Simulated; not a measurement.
# Zr/WSe₂/Sc, plane by plane

A film of WSe₂ between Zr and Sc, with empty space beyond the electrodes. The atoms were relaxed with PBE with D3(BJ) dispersion.

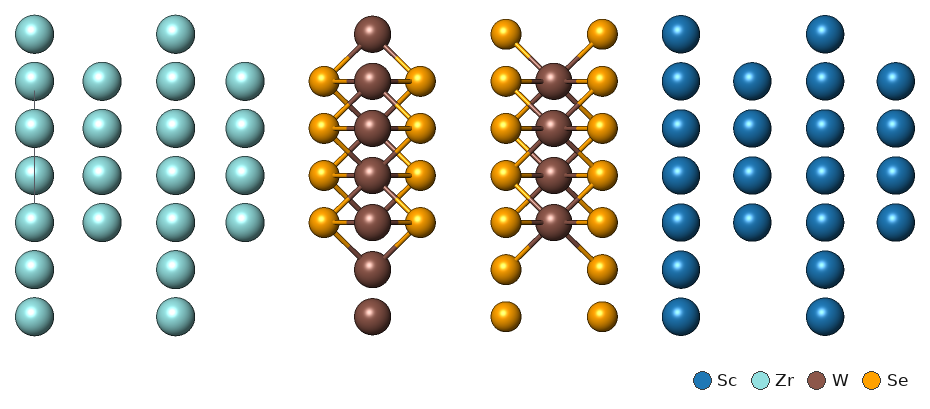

Left to right the picture shows four planes of Zr, six planes that each hold W or Se, and four planes of Sc. From its first to its last plane the WSe₂ film measures 9.75 Å. On both sides the electrode's nearest plane stands 2.77 Å away. To share one net in the plane, the materials are stretched (+) or compressed (−) along the interface: Zr by +2.2 % and Sc by −0.6 %.

```
plane  atoms  distance to the next (Å)
    1   1 Zr                      2.37
    2   1 Zr                      2.58
    3   1 Zr                      2.43
    4   1 Zr                      2.77
    5   1 Se                      1.70
    6    1 W                      1.67
    7   1 Se                      3.00
    8   1 Se                      1.67
    9    1 W                      1.70
   10   1 Se                      2.75
   11   1 Sc                      2.50
   12   1 Sc                      2.55
   13   1 Sc                      2.48
   14   1 Sc
```

Run time: 67 s on 4 threads of Arm Neoverse V1, shared host (relaxation of atoms, PBE+D3(BJ), Zr2Sc2WSe2, 14 atoms, k-mesh 8×8×1, cutoff 420 eV).
